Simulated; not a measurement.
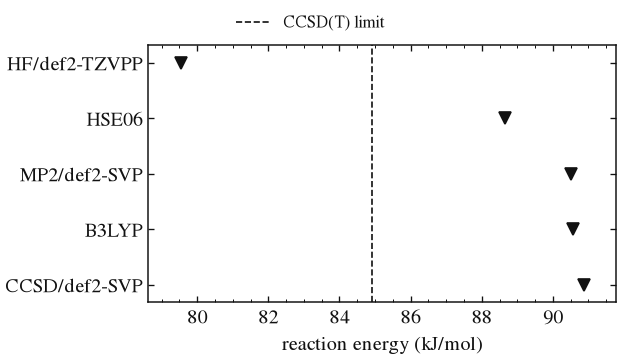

Electronic reaction energy of ZnBH₃O ([BH2][Zn][OH]) + C₂H₉BOSi (CB(C)O[SiH3]) → ZnSiH₄O₂ ([OH][Zn][O][SiH3]) + C₂H₈B₂ (BB(C)C) (SMILES in brackets) at several levels (functionals in def2-TZVPP unless a basis is named), isolated molecules at PBE0-D4 triple-zeta geometries, minima by their frequencies, no zero-point or thermal terms. The line is frozen-core CCSD(T) at the basis limit (MP2 extrapolated from triple and quadruple zeta, plus CCSD(T) less MP2 in a smaller set). Choice of cores on heavy atoms: Zn/Cu 3s3p. The distance of MP2/def2-SVP and CCSD/def2-SVP to the limit includes basis error.

Q: What do zero-point energy and temperature add?

A: Zero-point change −2.8 kJ/mol; at 298.15 K and 1 bar the CCSD(T) limit plus thermal terms gives an enthalpy of reaction of 82.7 and a free energy of 79.4 kJ/mol (harmonic PBE0-D4 modes, ideal gas).

Q: Give the values.

A:
```csv
level,kJ/mol,less CCSD(T) limit
HF/def2-TZVPP,79.5,−5.4
HSE06,88.7,3.7
MP2/def2-SVP,90.5,5.6
B3LYP,90.6,5.6
CCSD/def2-SVP,90.9,6.0
CCSD(T) limit,84.9,0.0
```

Known limits of this run: no scalar relativity up to krypton; one conformer of each flexible molecule.
